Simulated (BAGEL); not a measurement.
**HNC (hydrogen isocyanide): levels of theory compared**

Aim: a comparison of 4 runs (B3LYP/6-31G*, B3LYP/aug-cc-pVTZ, PBE0/aug-cc-pVTZ, RI-MP2/aug-cc-pVTZ) of HNC (hydrogen isocyanide). 

The results are computed with BAGEL 1.2.2.

21 further runs of the same task are left out: 21 set aside as unsound or not needed.

**1. Starting point**

The species is HNC (3 atoms), meant as a singlet with charge 0. As SMILES, `[C-]#[NH+]`. The coordinates come from a GFN2-xTB relaxation.

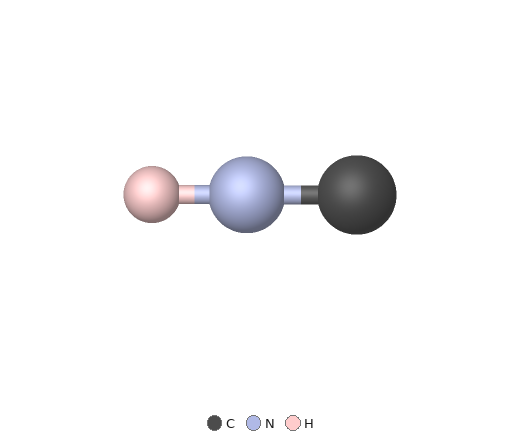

The structure, seen from a chosen angle (carbon dark grey, nitrogen light blue, hydrogen pink).

**2. A single-point energy at B3LYP/6-31G(d) (density fitting with qzvpp-jkfit, spherical functions) (run 1)**

The input, input.json:

```json
{ "bagel" : [

{
  "title" : "molecule",
  "basis" : "6-31gs.json",
  "df_basis" : "qzvpp-jkfit",
  "angstrom" : true,
  "geometry" : [
    { "atom" : "C", "xyz" : [   -0.621730,    0.881050,   -0.240870 ] },
    { "atom" : "N", "xyz" : [    0.030280,   -0.042450,    0.011770 ] },
    { "atom" : "H", "xyz" : [    0.591450,   -0.838600,    0.229100 ] }
  ]
},
{ "title" : "ks", "xc_func" : "b3lyp" },
{ "title" : "print", "file" : "orbitals.molden", "orbitals" : true }

]}
```

The basis set 6-31G* is read from a file made from the Basis Set Exchange's data (not shown).

Run with:

```console
$ BAGEL_NUM_THREADS=1 BAGEL input.json > input.out
```

Log:

```text
* using 1 threads per process

  ===============================================================
  ===============================================================

  *** Geometry ***

  { "atom" : "C", "xyz" : [     -1.174899,      1.664943,     -0.455178 ] },
  { "atom" : "N", "xyz" : [      0.057221,     -0.080219,      0.022242 ] },
  { "atom" : "H", "xyz" : [      1.117679,     -1.584724,      0.432936 ] },

  Number of auxiliary basis functions:      170

  Since a DF basis is specified, we compute 2- and 3-index integrals:
    o Being stored without compression. Storage requirement is 0.001 GB

  Number of basis functions:       30
  Number of electrons      :       14

    * METHOD: MOLECULE                             0.02

  *** Kohn-Sham DFT ***

    * Removing 3416 points whose weight is below 1.00e-10
    * Grid points: 41302

  === Nuclear Repulsion ===
    24.3710962191

       - DIIS with orbital gradients will be used.

  === KS iteration (b3lyp / 6-31gs.json) ===
      0        -82.50308427          0.20759436           0.04
      1        -84.38095664          0.25571571           0.03
      2        -84.89954145          0.23104192           0.03
      3        -92.10470291          0.14573812           0.03
      4        -93.20444985          0.05883349           0.03
      5        -93.06232763          0.07944465           0.03
      6        -93.04872069          0.08073407           0.03
      7        -93.25042290          0.05222782           0.03
      8        -93.39238174          0.00252803           0.03
      9        -93.39274149          0.00026141           0.03
     10        -93.39274570          0.00001616           0.03
     11        -93.39274571          0.00000394           0.03
     12        -93.39274571          0.00000084           0.03
     13        -93.39274571          0.00000019           0.03
     14        -93.39274571          0.00000003           0.03
     15        -93.39274571          0.00000001           0.03
    * SCF iteration converged.

    * Permanent dipole moment:
           (   -0.663278,     0.940527,    -0.256915) a.u.

    * METHOD: KS                                   0.59

    * METHOD: PRINT                                0.00

  ===============================================================
```

Run time: 0.72 s. Hardware: 1 thread of Arm Neoverse V1, shared host.

**3. The energy at B3LYP/aug-cc-pVTZ (density fitting with qzvpp-jkfit) (run 2)**

The input, dft.json:

```json
{ "bagel" : [

{
  "title" : "molecule",
  "basis" : "aug-cc-pvtz.json",
  "df_basis" : "qzvpp-jkfit",
  "angstrom" : true,
  "geometry" : [
    { "atom" : "C", "xyz" : [   -0.621730,    0.881050,   -0.240870 ] },
    { "atom" : "N", "xyz" : [    0.030280,   -0.042450,    0.011770 ] },
    { "atom" : "H", "xyz" : [    0.591450,   -0.838600,    0.229100 ] }
  ]
},
{
  "title" : "ks",
  "xc_func" : "b3lyp"
},
{
  "title" : "print",
  "file" : "orbitals.molden",
  "orbitals" : true
}

]}
```

The basis set aug-cc-pVTZ is read from a file made from the Basis Set Exchange's data (not shown).

Run with:

```console
$ BAGEL_NUM_THREADS=1 BAGEL dft.json > dft.out
```

Log:

```text
* using 1 threads per process

  ===============================================================
  ===============================================================

  *** Geometry ***

  { "atom" : "C", "xyz" : [     -1.174899,      1.664943,     -0.455178 ] },
  { "atom" : "N", "xyz" : [      0.057221,     -0.080219,      0.022242 ] },
  { "atom" : "H", "xyz" : [      1.117679,     -1.584724,      0.432936 ] },

  Number of auxiliary basis functions:      170

  Since a DF basis is specified, we compute 2- and 3-index integrals:
    o Being stored without compression. Storage requirement is 0.018 GB

  Number of basis functions:      115
  Number of electrons      :       14

    * METHOD: MOLECULE                             0.06

  *** Kohn-Sham DFT ***

    * Removing 3416 points whose weight is below 1.00e-10
    * Grid points: 41302

  === Nuclear Repulsion ===
    24.3710962191

       - DIIS with orbital gradients will be used.

  === KS iteration (b3lyp / aug-cc-pvtz.json) ===
      0        -74.52104447          0.11661640           0.12
      1        -79.50059445          0.11049471           0.13
      2        -82.38014442          0.12073498           0.13
      3        -92.56619911          0.05581126           0.13
      4        -93.24841188          0.02991405           0.13
      5        -93.34568783          0.02028766           0.13
      6        -93.34643753          0.02037197           0.13
      7        -93.43028899          0.00692989           0.13
      8        -93.44031833          0.00060900           0.13
      9        -93.44039098          0.00007310           0.13
     10        -93.44039217          0.00000350           0.13
     11        -93.44039217          0.00000193           0.13
     12        -93.44039217          0.00000019           0.13
     13        -93.44039217          0.00000002           0.13
     14        -93.44039217          0.00000000           0.12
    * SCF iteration converged.

    * Permanent dipole moment:
           (   -0.683392,     0.968958,    -0.264716) a.u.

    * METHOD: KS                                   2.11

    * METHOD: PRINT                                0.03

  ===============================================================
```

Wall time 2.3 s (1 thread of Arm Neoverse V1, shared host); peak memory 0.24 GiB.

Run 3 isn't shown in full; the table further down has it.

**4. A single-point energy at RI-MP2/aug-cc-pVTZ (density fitting with qzvpp-jkfit) (run 4)**

The input, input.json:

```json
{ "bagel" : [

{
  "title" : "molecule",
  "basis" : "aug-cc-pvtz.json",
  "df_basis" : "qzvpp-jkfit",
  "angstrom" : "true",
  "geometry" : [
    { "atom" : "C", "xyz" : [   -0.621730,    0.881050,   -0.240870 ] },
    { "atom" : "N", "xyz" : [    0.030280,   -0.042450,    0.011770 ] },
    { "atom" : "H", "xyz" : [    0.591450,   -0.838600,    0.229100 ] }
  ]
},
{
  "title" : "hf"
},
{
  "title" : "mp2",
  "ncore" : 2
}

]}
```

The basis set aug-cc-pVTZ is read from a file made from the Basis Set Exchange's data (not shown).

Run with:

```console
$ BAGEL_NUM_THREADS=1 BAGEL input.json > input.out
```

Log:

```text
* using 1 threads per process

  ===============================================================
  ===============================================================

  *** Geometry ***

  { "atom" : "C", "xyz" : [     -1.174899,      1.664943,     -0.455178 ] },
  { "atom" : "N", "xyz" : [      0.057221,     -0.080219,      0.022242 ] },
  { "atom" : "H", "xyz" : [      1.117679,     -1.584724,      0.432936 ] },

  Number of auxiliary basis functions:      170

  Since a DF basis is specified, we compute 2- and 3-index integrals:
    o Being stored without compression. Storage requirement is 0.018 GB

  Number of basis functions:      115
  Number of electrons      :       14

    * METHOD: MOLECULE                             0.06

  *** RHF ***

  === Nuclear Repulsion ===
    24.3710962191

      * DIIS with orbital gradients will be used.

  === RHF iteration (aug-cc-pvtz.json) ===
      0        -92.62278993          0.03104232           0.01
      1        -92.73642320          0.02733453           0.01
      2        -92.89249143          0.00213760           0.01
      3        -92.89404115          0.00071210           0.01
      4        -92.89421941          0.00012910           0.01
      5        -92.89422630          0.00001761           0.01
      6        -92.89422648          0.00000365           0.01
      7        -92.89422649          0.00000077           0.01
      8        -92.89422649          0.00000021           0.01
      9        -92.89422649          0.00000003           0.01
     10        -92.89422649          0.00000001           0.01
    * SCF iteration converged.

    * Permanent dipole moment:
           (   -0.648514,     0.919632,    -0.251194) a.u.

    * METHOD: HF                                   0.20

  *** RHF ***

  === Nuclear Repulsion ===
    24.3710962191

      * DIIS with orbital gradients will be used.

  === RHF iteration (aug-cc-pvtz.json) ===
      0        -92.89422649          0.00000000           0.01
    * SCF iteration converged.

    * Permanent dipole moment:
           (   -0.648514,     0.919632,    -0.251194) a.u.

  === DF-MP2 calculation ===

    * freezing 2 orbitals
    * 3-index integral transformation done
    * assembly done

      MP2 correlation energy:   -0.3363918653      0.01

      MP2 total energy:        -93.2306183542

    * METHOD: MP2                                  0.04

  ===============================================================
```

It took 0.42 s on 1 thread of Arm Neoverse V1, shared host.

**5. Overview of the runs**

```csv
run,level,frozen core orbitals,energy (Eh),dipole moment (D),HOMO energy (eV),LUMO energy (eV),wall time
1,"B3LYP/6-31G* (density fitting with qzvpp-jkfit, spherical functions)",–,-93.392746,3.00,-8.38,0.91,0.72 s
2,B3LYP/aug-cc-pVTZ (density fitting with qzvpp-jkfit),–,-93.440392,3.09,-8.94,-0.46,2.3 s
3,PBE0/aug-cc-pVTZ (density fitting with qzvpp-jkfit),–,-93.321659,3.10,-9.18,-0.18,2.2 s
4,RI-MP2/aug-cc-pVTZ (density fitting with qzvpp-jkfit),2,-93.230618,–,–,–,0.42 s
```

**6. Summary of results**

| quantity | value |
| --- | --- |
| run 4: total energy | -93.23062 Eh |
| run 4: correlation energy (2 core orbitals frozen) | -336.4 mEh |

What this shows: Over runs 1, 2, 3 the dipole moment (its size) runs from 3.00 D (B3LYP/6-31G*) to 3.10 D (PBE0/aug-cc-pVTZ). The two ends differ in method and basis. Over runs 1, 2, 3 the HOMO–LUMO gap runs from 8.48 eV (B3LYP/aug-cc-pVTZ) to 9.29 eV (B3LYP/6-31G*). Totals of different functionals can't be ranked against each other. All runs together took 5.7 s, the longest 2.3 s.
